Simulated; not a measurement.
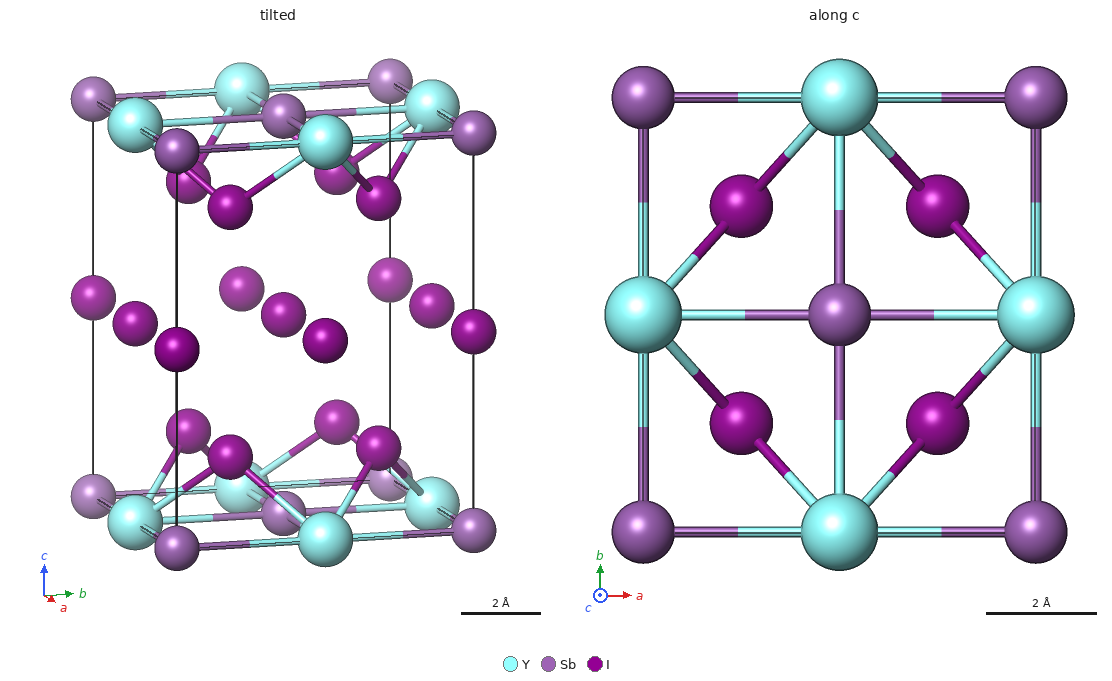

Structure drawing (ball-and-stick), viewed slightly off an axis and along the c axis. Lines trace the edges of the conventional unit cell. Cell: a = 7.19 Å, b = 7.96 Å, c = 10.37 Å, α = 90.00°, β = 90.00°, γ = 90.00°.

The initial geometry was a random cell made by a generator, so it need not be a real form of the compound. Earlier steps of the study, as a rule a relaxation of our own, may have changed the cell and positions, so they can lie some per cent off the listed ones. A calculation with the program used it as input.

Q: What is this?

A: Its composition is YSbI6. Space group: Cmmm (No. 65). Lattice: base-centred orthorhombic. The cell holds 16 atoms (2 Y, 2 Sb, 12 I), Z = 2.

Level of theory and settings: unnamed code, DFT PBE, scalar-relativistic, plane waves, PAW, an energy cutoff of 420 eV, k-points about 0.15 Å⁻¹ apart, Gaussian smearing of 0.1 eV, no spin polarisation.

Q: Predict the gap.

A: A metal: bands cross the Fermi level.

Q: State the Bader charges by element.

A: Y +1.79 e; Sb +0.51 e; I -0.46 to -0.20 e.

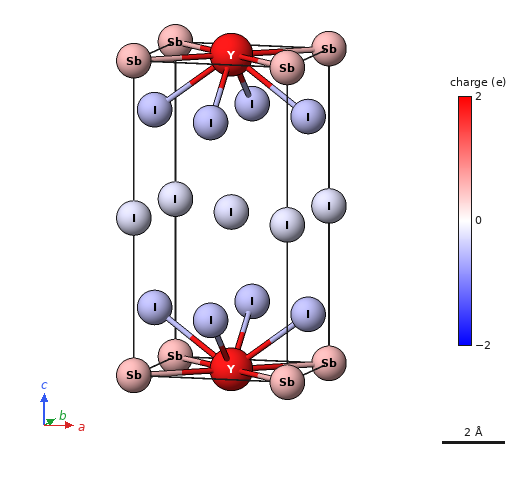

The atoms coloured by those charges. The run's cell of 8 atoms is drawn, so axes and origin can differ from the first picture.

Q: Is the structure relaxed at this level of theory?

A: Yes. The largest force is 0.01 eV/Å. The pressure is 0.0 GPa, close to zero.

Run time: the PBE single point behind this (8 atoms in its input) took 9.8 min on one thread of Intel Xeon at 2.5 GHz (Skylake/Cascade Lake), with a peak memory of 1.7 GiB. Launch command: `dft run input.yaml --threads 1 --pin off --max-ram 2560MiB --backend cpu --events-out ev --progress --plain --runs-dir out`. The host was shared, and the program was a development build.
